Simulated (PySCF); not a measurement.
C₅H₃O₄ (charge −1): excited-state calculation

C₅H₃O₄, charge −1, SMILES O=C(O)c1ccoc1[O-], computed with TDA PBE0/LANL2DZ, vertical, gas phase, core orbitals frozen in the response (PySCF 2.14.0).

Some settings of this run were made unusual or wrong on purpose. The geometry comes from this level: GFN2-xTB.

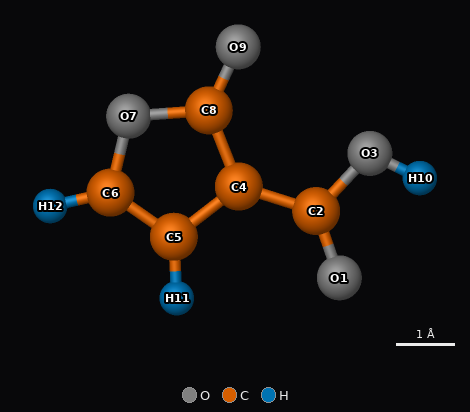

Figure 1. The structure as given in the input (ball-and-stick view, seen on its broad side; atoms are numbered from 1 in the order of the input). Bond lengths as drawn: C–C 1.34 to 1.43 Å, C–H 1.07 Å, C–O 1.22 to 1.40 Å and H–O 0.97 Å.

### Input
```
{"job": {"kind": "uv", "xc": "PBE0", "basis": "LANL2DZ", "nstates": 3, "ntriplets": 0, "tda": true, "grid": 0, "scf": {"max_cycle": 50}}, "charge": -1, "multiplicity": 1}
O      2.066969     0.896915     1.053241
C      1.524531     0.240509     0.162825
O      2.326123    -0.345619    -0.788026
C      0.140995     0.017981     0.006888
C     -0.870141     0.532704     0.882517
C     -2.056332     0.111759     0.412851
O     -1.906733    -0.650466    -0.716861
C     -0.540310    -0.728665    -1.000431
O     -0.168927    -1.364108    -1.976919
H      3.238440    -0.113933    -0.562947
H     -0.688580     1.141412     1.747212
H     -3.064838     0.260825     0.753624
```

The first line tells a small driver script what to run in PySCF; the rest is the geometry in Å.

Command:
```bash
OMP_NUM_THREADS=1 python <driver script> task.json out
```

### What the program printed
```
final grid: 11640 points
cycle   1  E = -492.3277380861  dE =  2.237e+00  |g| = 1.249e+00  |ddm| = 4.451e+00
cycle   2  E = -491.4703853075  dE =  8.574e-01  |g| = 2.414e+00  |ddm| = 4.120e+00
cycle   3  E = -492.6391781067  dE = -1.169e+00  |g| = 4.042e-01  |ddm| = 3.019e+00
cycle   4  E = -492.6732353928  dE = -3.406e-02  |g| = 1.060e-01  |ddm| = 4.712e-01
cycle   5  E = -492.6749170184  dE = -1.682e-03  |g| = 4.589e-02  |ddm| = 1.185e-01
cycle   6  E = -492.6754080884  dE = -4.911e-04  |g| = 1.305e-02  |ddm| = 5.783e-02
cycle   7  E = -492.6754469532  dE = -3.886e-05  |g| = 3.637e-03  |ddm| = 1.598e-02
cycle   8  E = -492.6754493990  dE = -2.446e-06  |g| = 1.483e-03  |ddm| = 4.498e-03
cycle   9  E = -492.6754498361  dE = -4.371e-07  |g| = 5.255e-04  |ddm| = 2.067e-03
cycle  10  E = -492.6754499042  dE = -6.808e-08  |g| = 6.528e-05  |ddm| = 7.378e-04
cycle  11  E = -492.6754499056  dE = -1.418e-09  |g| = 1.588e-05  |ddm| = 1.383e-04
cycle  12  E = -492.6754499057  dE = -6.446e-11  |g| = 8.459e-06  |ddm| = 3.334e-05
converged SCF energy = -492.6754499057

Static polarisability (au): isotropic 64.348, principal 28.569 71.648 92.827

Singlet excitations
state   eV       nm        f      main configurations
  1   5.1791    239.4   0.44825   H->L 0.89
  2   5.4942    225.7   0.00045   H-1->L 0.83, H-1->L+1 0.14
  3   5.8193    213.1   0.12683   H->L+1 0.89
```

### Outcome

- outcome: converged
- total energy: −492.675450 hartree
- HOMO: −0.83 eV
- LUMO: 4.47 eV
- mean polarisability: 64.35 a.u.
- lowest excitation: 5.18 eV
- hardware: 1 CPU thread, shared host
- wall time: 3.3 s
- peak memory: 0.44 GiB

### What went wrong

Some settings of this run were drawn to be unusual or wrong; see grid = 0. It converged; results that depend on the unusual settings are not reference values. The basis has no diffuse functions, and an anion's excited states can lie above the energy that detaches an electron; such roots aren't bound states.

Hardware: one thread of Arm Neoverse V2. The machine was shared with other jobs.
